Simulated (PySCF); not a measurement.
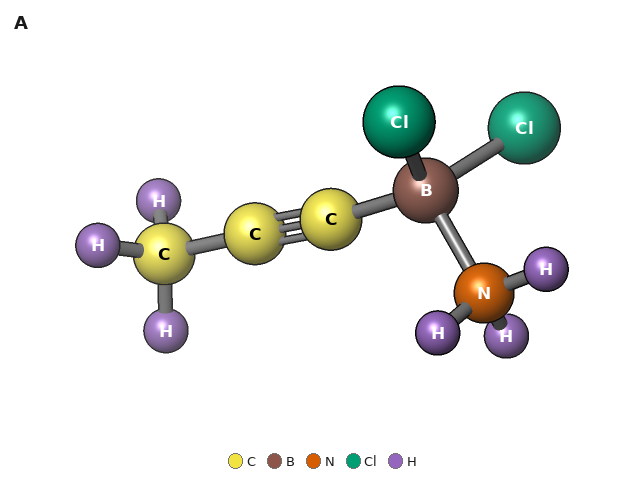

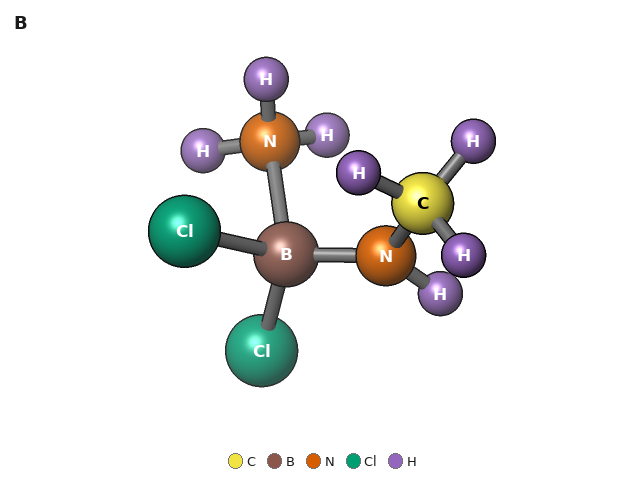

Two related species, optimised with GFN2-xTB; properties computed with PySCF 2.14.0. Both: charge 0, singlet.

Question: What are A and B?

Answer: A is C3H6BCl2N (CC#C[B-]([NH3+])(Cl)Cl), B is CH7BCl2N2 (CN[B-]([NH3+])(Cl)Cl).

Compare them. With PBE0/def2-SVPD: dipole moment (D), HOMO–LUMO gap (eV), HOMO energy (Kohn–Sham orbital) (eV), lowest vertical singlet excitation (eV), mean static polarisability (bohr³). With GFN2-xTB: mean B–Cl length (Å), mean B–N length (Å).

| quantity | A | B |
| --- | --- | --- |
| dipole moment (D) | 5.78 | 5.19 |
| HOMO–LUMO gap (eV) | 6.80 | 6.36 |
| HOMO energy (Kohn–Sham orbital) (eV) | −7.30 | −6.63 |
| lowest vertical singlet excitation (eV) | 5.70 | 5.27 |
| mean static polarisability (bohr³) | 90.7 | 75.7 |
| mean B–Cl length (Å) | 1.848 | 1.812 |
| mean B–N length (Å) | 1.650 | 1.625 |

Each is one conformer, and no frequency run is at hand to confirm it as a minimum.

The geometry is semi-empirical. Around B such bond lengths and angles can be off by a tenth of an ångström or more and by several degrees, and values that hang on the shape move with them.

Of two timed runs behind this (TDDFT PBE0/def2-SVPD; inputs of 13 atoms), the shorter needed 45 s of wall time and the longer 57 s, on one thread of Arm Neoverse N1. The hosts were shared with other jobs.
